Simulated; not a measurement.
Single-point calculation of WSi2

- system: WSi2 (I4/mmm, 3 atoms in the cell)
- method: DFT, PBE, PAW with the program's default frozen-core files, scalar-relativistic, no spin polarisation

Its volume is 0.90 times that of the source entry. It belongs to a series of runs on one base structure; here: volume scaled by 0.9, to set the pressure. Figures and captions count atoms from 1; the log counts them from 0 in places.

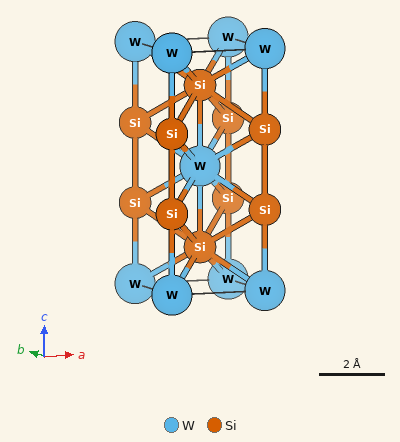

Figure 1. The input geometry (ball-and-stick view of the cell 2 times as large as that of the calculation, set on its symmetry axes, seen slightly off an axis). An atom can appear more than once, as a periodic image. Near neighbours in the periodic cell (some may lie outside the picture): W has 10 Si at 2.54 Å; Si has 5 Si at 2.51 to 2.55 Å and 5 W at 2.54 Å.

Key numbers

| quantity | value |
| --- | --- |
| outcome | converged |
| space group (tolerance 0.01 Å) | I4/mmm (139) |
| electrons treated | 22 |
| free energy | −11657.1236 eV |
| Fermi energy | 18.561 eV |
| pressure | 29.30 GPa |
| largest force (length of the vector) | 0.302 eV/Å |
| hardware | 2 threads of Intel Xeon @ 2.50GHz (Skylake/Cascade Lake), 189 GiB of memory available, shared host |
| wall time | 16 s (CPU time 26 s) |
| peak memory | 0.46 GiB |

Remarks

Spin–orbit coupling is left out, which matters for W. The cell is under a pressure of 29 GPa at this level, so it is not at its equilibrium volume.

Input file
```yaml
crystal:
  lattice:
    - [-1.5586114509, 1.5586114509, 3.7991323102]
    - [1.5586114509, -1.5586114509, 3.7991323102]
    - [1.5586114509, 1.5586114509, -3.7991323102]
  atoms:
    - { symbol: W, position: [0.0, 0.0, 0.0] }
    - { symbol: Si, position: [0.3345030483, 0.3345030483, 0.0] }
    - { symbol: Si, position: [-0.3345030483, -0.3345030483, 0.0] }
kpoints:
  mp_grid: { grid: [15, 15, 15] }
scf:
  occupations: { method: fermi_dirac, width: 0.1 }
hamiltonian:
  xc: pbe
  pseudopotentials: { kind: paw }
output:
  forces: true
  stress: true
  eigenvalues: true
  write_density: true
  write_potential: true
  elf: true
  volumetric_format: npy
```

Launch command:
```bash
dft run input.yaml --threads 2 --pin off --max-ram 5120MiB --backend cpu --events-out ev --progress --plain --runs-dir out
```

What the program printed
```
Engine: dft, x86_64-unknown-linux-gnu
Pseudopotentials: kind: paw
Pseudopotential: W, paw, valence charge 14, recommended cutoff 420 eV (normal), W.paw
Pseudopotential: Si, paw, valence charge 4, recommended cutoff 420 eV (normal), Si.paw
Functional definition: PBE
  parameter kappa = 0.804
  parameter beta = 0.06672455060314922
  exchange = pbe_x(kappa = kappa, mu = beta*pi^2/3)
  correlation = pbe_c(beta = beta)
Crystal: 3 atoms, lattice volume = 36.916 Å³
Basis set: ecut = 420 eV, 761 PW (Γ), exchange–correlation on 60×60×60 points (8 copies of the dense FFT grid, shifted against one another)
Bands: 15, of which v1, the nominal top of the filled ones, is band 11 counted from 1 (10 counted from 0)
Symmetry: 16 space group operations
Space group: I4/mmm (ITA 139), of the structure as read, at distance tolerance 3.3e-5 Å
k-points: 288 of 3375
Non-local potential: W, projectors of the file, l = 0: 3, l = 1: 2, l = 2: 2, l = 3: 1
Non-local potential: Si, projectors of the file, l = 0: 2, l = 1: 2, l = 2: 2
PAW form: soft (Blöchl's): semilocal exchange-correlation on the pseudo side does not see the compensation charge
PAW one-centre angular grid: W, 590 points (default); XC on 64 Gauss nodes
PAW one-centre angular grid: Si, 110 points (default); XC on 64 Gauss nodes
Initial density: superposition of atomic densities (neutral atoms: chi_scale 0, normalization atom), corrected by the library's trained network
Initial wavefunctions: pseudopotential atomic-orbital guess
Functional: x = pbe(κ = 0.804, μ = 0.2195149727645171), c = pbe(β = 0.06672455060314922)
SCF iter   1: F=—  HF=-11657.124264 eV  |F-HF|=—  |Δ(HF+E_count)|=         —  Δρ=4.19e-3  dr2=4.56e-3  ethr=1.77e-3  ⟨swp⟩=5.1  Hψ=24978  notcnv=0
preconditioner: auto → Kerker (q_TF=auto, 2.503 Å⁻¹)  [metal: Δε(μ)=0.014 eV  Ē_g=8.780 eV  σ=0.100 eV  W_gap=0.04  n_scr=10 (ndim 8)  ℏωp=22.9 eV  f_vac=0.000  D(μ)=0.24/eV (n_scr^D=0)]
SCF iter   2: F=—  HF=-11657.123915 eV  |F-HF|=—  |Δ(HF+E_count)|=   3.50e-4  Δρ=2.45e-3  dr2=1.75e-3  ethr=2.07e-5  ⟨swp⟩=1.0  Hψ=6624  notcnv=0
SCF iter   3: F=—  HF=-11657.123635 eV  |F-HF|=—  |Δ(HF+E_count)|=   2.80e-4  Δρ=2.46e-4  dr2=1.98e-5  ethr=7.97e-6  ⟨swp⟩=2.2  Hψ=5982  notcnv=0
SCF iter   4: F=—  HF=-11657.123634 eV  |F-HF|=—  |Δ(HF+E_count)|=   8.85e-7  Δρ=8.30e-5  dr2=5.30e-6  ethr=9.01e-8  ⟨swp⟩=2.0  Hψ=6306  notcnv=0
SCF iter   5: F=—  HF=-11657.123633 eV  |F-HF|=—  |Δ(HF+E_count)|=   1.16e-6  Δρ=2.61e-5  dr2=2.15e-7  ethr=2.41e-8  ⟨swp⟩=2.4  Hψ=5919  notcnv=0
SCF iter   6: F=-11657.123633 eV  HF=-11657.123633 eV  |F-HF|=9.95e-10  |Δ(HF+E_count)|=   1.47e-8  Δρ=3.82e-6  dr2=4.24e-9  ethr=4.55e-10  ⟨swp⟩=8.7  Hψ=26873  notcnv=0
SCF 1 converged in 6 iterations: F = -11657.123633 eV  dr2 = 4.24e-9
  greatest PAW one-centre occupation: 0.999 electrons in one spin orbital (limit 2), on the W atom at site 0 (counted from 0), in its partial waves of l = 0
SCF converged after 6 iterations
Free energy (F): -11657.123633 eV
Harris-Foulkes:  -11657.123633 eV  (|F-HF|=9.95e-10)
Internal energy: -11657.115397 eV  (E = F + TS)
E sigma→0 (E₀):  -11657.119515 eV
Entropy (-TS):   -0.008235 eV (-2.745 meV/atom)
Fermi energy:    18.560798 eV
--- Per-component energies (eV) ---
  E_band       = -44.076117
  E_kinetic    = 551.448503
  E_local      = -884.872103  (includes V_loc(G=0)·N_el)
  E_nonlocal   = 52.282282
  E_hartree    = 356.029660
  E_xc         = -385.723881
  E_vxc        = -343.566285  (∫ρ·V_xc dr)
  E_paw        = -9589.187210  (= ΣΔE_a)
  E_vpaw       = -131.429179  (= ΣTr[D̂ρ^β])
  E_aug_tail   = -0.000051  (compensation charges beyond the density's cutoff)
  E_ewald      = -1757.092599
  E_smearing   = -0.008235  (= −TS)
  E_closure    = 0.000000  (closes the sum)
  Σ components = -11657.123633   (vs F -11657.123633, Δ=0.00e0)
--- Forces (eV/Å), atoms counted from 1 ---
  atom   1  W      0.00000000     0.00000000     0.00000000
  atom   2  Si     0.00000000     0.00000000    -0.30234282
  atom   3  Si     0.00000000    -0.00000000     0.30234282
  max |Σ_I F_I| component: 5.55e-17 eV/Å
--- Stress (GPa, compression-positive) ---
       27.994785       0.000000       0.000000
        0.000000      27.994785      -0.000000
        0.000000       0.000000      31.923914
  P = ⅓ Tr σ = 29.3045 GPa (293.045 kbar)
--- Band table (eV; the first three rows and the last of 288) ---
  k-point 0: bands = ["-55.0273", "-19.4277", "-19.3513", "-19.3513", "3.6984", "11.0872", "14.7616", "14.9405", "15.4440", "15.4440", "19.2444", "21.1419", "21.9179", "21.9179", "21.9191"]
  k-point 1: bands = ["-55.0262", "-19.4250", "-19.3647", "-19.3628", "3.8559", "11.2322", "14.2992", "14.8110", "15.0216", "16.1042", "18.4558", "21.6788", "21.7080", "22.0417", "22.1219"]
  k-point 2: bands = ["-55.0233", "-19.4176", "-19.4019", "-19.3955", "4.3172", "11.6296", "13.6084", "14.1102", "14.9638", "16.7169", "16.9317", "21.5441", "22.3539", "22.4826", "22.6906"]
  k-point 287: bands = ["-55.0265", "-19.4545", "-19.3669", "-19.3518", "6.2491", "7.0154", "14.0787", "15.5147", "17.5600", "17.8447", "17.8486", "18.0212", "19.5896", "23.6131", "24.6094"]
```

File v_z.tsv
```
# z_ang	v_es[eV]	v_tot[eV]
# format = dft-planar-average/11
# xc	pbe
# density_cutoff_ev	1680
# datasets	W=:simpson_from_first_knot:soft	Si=:simpson_from_first_knot:soft
# lattice	-1.558611451	1.558611451	3.799132310
# lattice	1.558611451	-1.558611451	3.799132310
# lattice	1.558611451	1.558611451	-3.799132310
# sites	3
# site	74	0.000000000	0.000000000	0.000000000
# site	14	0.000000000	0.000000000	2.541642677
# site	14	0.000000000	0.000000000	-2.541642677
0.000000	-4.545304e0	-1.982115e1
0.146409	-4.323519e0	-1.954889e1
0.292817	-3.665984e0	-1.873947e1
0.439226	-2.596333e0	-1.741706e1
0.585635	-1.154279e0	-1.562528e1
0.732043	6.053946e-1	-1.342860e1
0.878452	2.613965e0	-1.092044e1
1.024861	4.787876e0	-8.233931e0
1.171269	7.024148e0	-5.533858e0
1.317678	9.197498e0	-2.983196e0
1.464087	1.116955e1	-7.127262e-1
1.610495	1.281869e1	1.184329e0
1.756904	1.407825e1	2.649590e0
1.903313	1.494975e1	3.668469e0
2.049721	1.546330e1	4.261629e0
2.196130	1.563331e1	4.454895e0
2.342539	1.546330e1	4.261629e0
2.488947	1.494975e1	3.668469e0
2.635356	1.407825e1	2.649590e0
2.781765	1.281869e1	1.184329e0
2.928173	1.116955e1	-7.127262e-1
3.074582	9.197498e0	-2.983196e0
3.220990	7.024148e0	-5.533858e0
3.367399	4.787876e0	-8.233931e0
3.513808	2.613965e0	-1.092044e1
3.660216	6.053946e-1	-1.342860e1
3.806625	-1.154279e0	-1.562528e1
3.953034	-2.596333e0	-1.741706e1
4.099442	-3.665984e0	-1.873947e1
4.245851	-4.323519e0	-1.954889e1
```

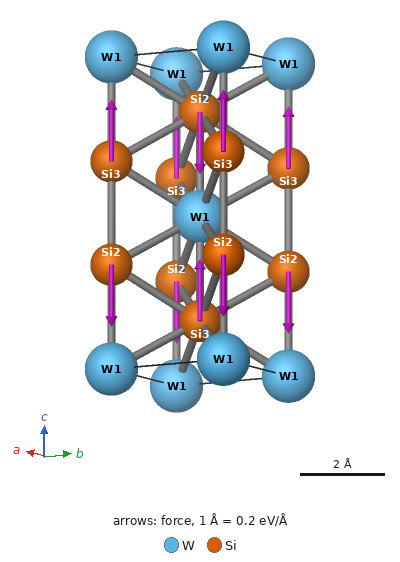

Figure 2. Forces on the atoms as pink arrows (ball-and-stick view of the cell 2 times as large as that of the calculation, set on its symmetry axes, seen at an oblique angle; atoms are numbered from 1 in the order of the input). The largest act on Si2, Si3 (0.30 eV/Å). The geometry is not a stationary point of this energy.

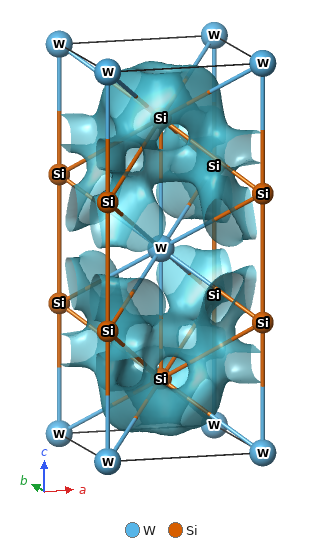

Figure 3. Isosurface of the ELF at 0.55 (cyan), seen slightly off an axis. Core shells and regions of very low density are left out. Sticks mark near contacts. The outline is the cell set on symmetry axes. Profiles from the grid: Si–Si (2.52 Å): the ELF is about 0.45 at the midpoint. Si–W (2.54 Å): the ELF is about 0.45 at the midpoint. In a PAW calculation such maps are meaningful between the atoms, not at the nuclei.

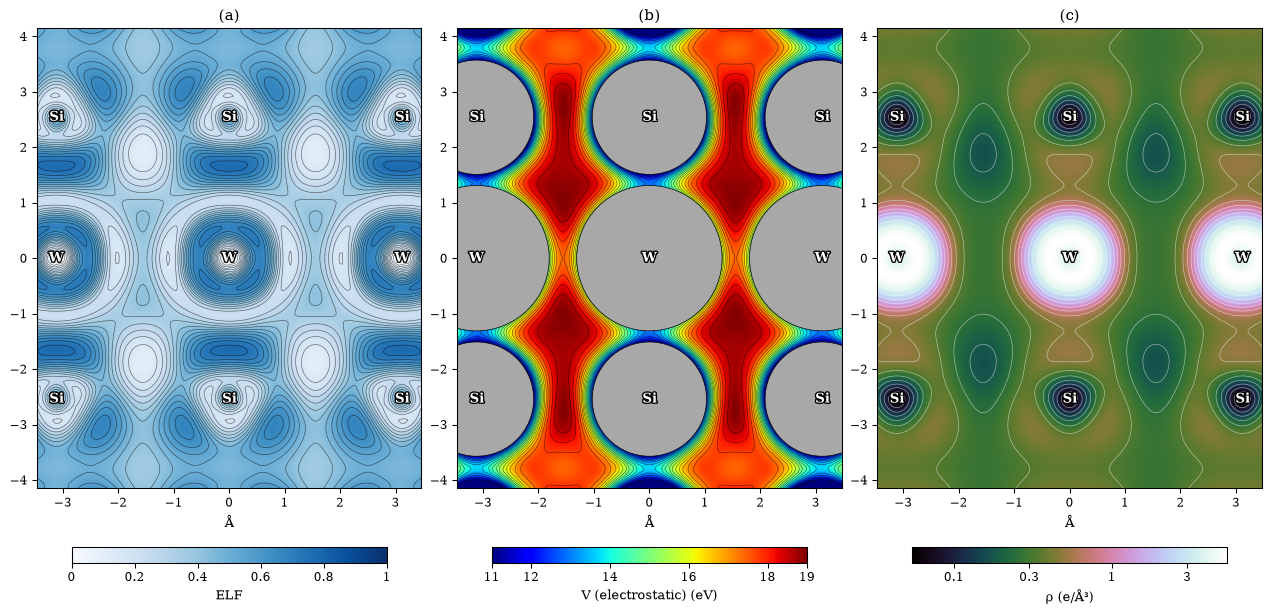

Figure 4. (a) electron localisation function; (b) electrostatic potential (local pseudopotential plus Hartree) felt by an electron; (c) valence charge density (pseudo) on the (010) plane of the conventional cell. Grey discs, where drawn, cover atomic cores. Atoms in the plane: W and Si. Si–W (2.54 Å): ρ is about 0.47 e/Å³ halfway; the ELF is about 0.40 at the midpoint. Away from the nuclei the density in this plane falls to 0.17 e/Å³ at its lowest. The strong features right at W lie inside the PAW spheres (semicore, d or f shells) and say nothing about bonding. Outside the cores the potential energy rises away from the atoms and is highest about 1.6 Å from the nearest atoms; outside the discs it spans about 8 eV, and its zero is arbitrary.
